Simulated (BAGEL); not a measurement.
# HF/STO-3G (density fitting with qzvpp-jkfit) run of AlGeH5 (SMILES [AlH2][GeH3])

Aim: the vertical singlet–triplet gap of AlGeH5 at HF/STO-3G (density fitting with qzvpp-jkfit), from 2 runs. 

Program for the calculation: BAGEL 1.2.2.

4 further runs of the same task are left out: 4 that didn't finish. Runs told in other sessions of the task aren't counted.

**1. The structure to begin with**

AlGeH5 has 7 atoms, charge 0, and is taken as a singlet. As SMILES, `[AlH2][GeH3]`. The shape is that of a PBE0-D4/def2-TZVP optimisation.

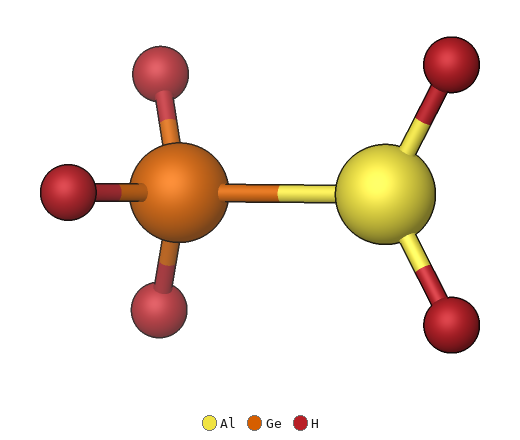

Viewed from a chosen angle; aluminium yellow, germanium orange, hydrogen red.

**2. A single-point energy at HF/STO-3G (density fitting with qzvpp-jkfit)**

hf.json

```json
{ "bagel": [

{
  "title": "molecule",
  "basis": "sto-3g",
  "df_basis": "qzvpp-jkfit",
  "angstrom": true,
  "geometry": [
    { "atom": "Al", "xyz": [      -0.310000,      -1.404200,       0.123800 ] },
    { "atom": "Ge", "xyz": [       0.252900,       0.995600,      -0.122800 ] },
    { "atom": "H", "xyz": [       0.625200,      -2.362300,       0.977100 ] },
    { "atom": "H", "xyz": [      -1.622500,      -1.993300,      -0.547700 ] },
    { "atom": "H", "xyz": [      -0.281000,       1.612500,      -1.430100 ] },
    { "atom": "H", "xyz": [      -0.371600,       1.813400,       1.028700 ] },
    { "atom": "H", "xyz": [       1.768500,       1.270300,      -0.074600 ] }
  ]
},

{
  "title": "hf"
},

{
  "title": "print",
  "file": "orbitals.molden",
  "orbitals": true
}

]}
```

Launch:

```bash
$ BAGEL_NUM_THREADS=1 BAGEL hf.json > hf.out
```

What it wrote:

```text
* using 1 threads per process

  ===============================================================
  ===============================================================

  *** Geometry ***

  { "atom" : "Al", "xyz" : [     -0.585815,     -2.653553,      0.233948 ] },
  { "atom" : "Ge", "xyz" : [      0.477912,      1.881411,     -0.232058 ] },
  { "atom" : "H", "xyz" : [      1.181457,     -4.464100,      1.846451 ] },
  { "atom" : "H", "xyz" : [     -3.066081,     -3.766791,     -1.035003 ] },
  { "atom" : "H", "xyz" : [     -0.531013,      3.047183,     -2.702497 ] },
  { "atom" : "H", "xyz" : [     -0.702222,      3.426829,      1.943961 ] },
  { "atom" : "H", "xyz" : [      3.341981,      2.400519,     -0.140974 ] },

  Number of auxiliary basis functions:      484

  Since a DF basis is specified, we compute 2- and 3-index integrals:
    o Being stored without compression. Storage requirement is 0.004 GB

  Number of basis functions:       32
  Number of electrons      :       50

    * METHOD: MOLECULE                             0.15

  *** RHF ***

  === Nuclear Repulsion ===
   147.6890316176

      * DIIS with orbital gradients will be used.

  === RHF iteration (sto-3g) ===
      0      -2293.64255688          0.00753957           0.02
      1      -2293.67309284          0.00170668           0.02
      2      -2293.67493408          0.00041387           0.02
      3      -2293.67505723          0.00003885           0.02
      4      -2293.67505825          0.00000724           0.02
      5      -2293.67505830          0.00000078           0.02
      6      -2293.67505830          0.00000014           0.02
      7      -2293.67505830          0.00000003           0.02
      8      -2293.67505830          0.00000001           0.02
    * SCF iteration converged.

    * Permanent dipole moment:
           (    0.082557,     0.427968,    -0.016001) a.u.

    * METHOD: HF                                   0.27

    * METHOD: PRINT                                0.00

  ===============================================================
```

It took 0.54 s on 1 thread of Arm Neoverse V2, shared host; peak memory 0.076 GiB.

**3. The triplet, same level**

job.json

```json
{ "bagel" : [

{
  "title" : "molecule",
  "basis" : "sto-3g",
  "df_basis" : "qzvpp-jkfit",
  "angstrom" : "true",
  "geometry" : [
    { "atom" : "Al", "xyz" : [      -0.310000,      -1.404200,       0.123800 ] },
    { "atom" : "Ge", "xyz" : [       0.252900,       0.995600,      -0.122800 ] },
    { "atom" : "H", "xyz" : [       0.625200,      -2.362300,       0.977100 ] },
    { "atom" : "H", "xyz" : [      -1.622500,      -1.993300,      -0.547700 ] },
    { "atom" : "H", "xyz" : [      -0.281000,       1.612500,      -1.430100 ] },
    { "atom" : "H", "xyz" : [      -0.371600,       1.813400,       1.028700 ] },
    { "atom" : "H", "xyz" : [       1.768500,       1.270300,      -0.074600 ] }
  ]
},

{
  "title" : "uhf",
  "nopen" : 2
},

{
  "title" : "print",
  "file" : "orbitals.molden",
  "orbitals" : "true"
}

]}
```

Launch:

```bash
$ BAGEL_NUM_THREADS=1 BAGEL job.json > job.out
```

What it wrote:

```text
* using 1 threads per process

  ===============================================================
  ===============================================================

  *** Geometry ***

  { "atom" : "Al", "xyz" : [     -0.585815,     -2.653553,      0.233948 ] },
  { "atom" : "Ge", "xyz" : [      0.477912,      1.881411,     -0.232058 ] },
  { "atom" : "H", "xyz" : [      1.181457,     -4.464100,      1.846451 ] },
  { "atom" : "H", "xyz" : [     -3.066081,     -3.766791,     -1.035003 ] },
  { "atom" : "H", "xyz" : [     -0.531013,      3.047183,     -2.702497 ] },
  { "atom" : "H", "xyz" : [     -0.702222,      3.426829,      1.943961 ] },
  { "atom" : "H", "xyz" : [      3.341981,      2.400519,     -0.140974 ] },

  Number of auxiliary basis functions:      484

  Since a DF basis is specified, we compute 2- and 3-index integrals:
    o Being stored without compression. Storage requirement is 0.004 GB

  Number of basis functions:       32
  Number of electrons      :       50

    * METHOD: MOLECULE                             0.15

  *** Open-shell HF ***

  === Nuclear Repulsion ===
   147.6890316176

      * DIIS with orbital gradients will be used.

  === UHF iteration (sto-3g) ===
      0      -2293.37168196          0.01262050           0.04
      1      -2293.40430178          0.00399018           0.04
      2      -2293.40901446          0.00165296           0.04
      3      -2293.41054038          0.00049022           0.04
      4      -2293.41089795          0.00026469           0.04
      5      -2293.41107033          0.00014464           0.04
      6      -2293.41113691          0.00005648           0.04
      7      -2293.41114468          0.00004041           0.04
      8      -2293.41115054          0.00002360           0.04
      9      -2293.41115282          0.00000789           0.04
     10      -2293.41115295          0.00000332           0.04
     11      -2293.41115297          0.00000090           0.04
     12      -2293.41115298          0.00000037           0.04
     13      -2293.41115298          0.00000014           0.04
     14      -2293.41115298          0.00000006           0.04
     15      -2293.41115298          0.00000004           0.04
     16      -2293.41115298          0.00000003           0.04
     17      -2293.41115298          0.00000002           0.04
     18      -2293.41115298          0.00000002           0.04
     19      -2293.41115298          0.00000001           0.04
     20      -2293.41115298          0.00000000           0.04
    * SCF iteration converged.

    * S^2 (UHF) is 2.0073

    * Permanent dipole moment:
           (   -0.352136,    -1.387660,     0.185112) a.u.

    * METHOD: UHF                                  0.94

    * METHOD: PRINT                                0.00

  ===============================================================
```

Run time: 1.2 s. Hardware: 1 thread of Arm Neoverse V2, shared host; peak memory 0.076 GiB.

**4. Results**

At HF/STO-3G (density fitting with qzvpp-jkfit):

| quantity | value |
| --- | --- |
| singlet: total energy | -2293.67506 Eh |
| singlet: dipole moment | 1.11 D |
| singlet: HOMO energy | -7.50 eV |
| singlet: LUMO energy | 8.03 eV |
| singlet: HOMO–LUMO gap | 15.53 eV |
| triplet: total energy | -2293.41115 Eh |
| triplet: dipole moment | 3.67 D |
| triplet: ⟨S²⟩ | 2.007 |
| vertical energy of the triplet above the singlet | 7.181 eV |

**Reading.** At this shape the triplet lies 7.18 eV (693 kJ/mol) above the singlet. In a minimal basis such a difference can be off by several eV, whatever the method.
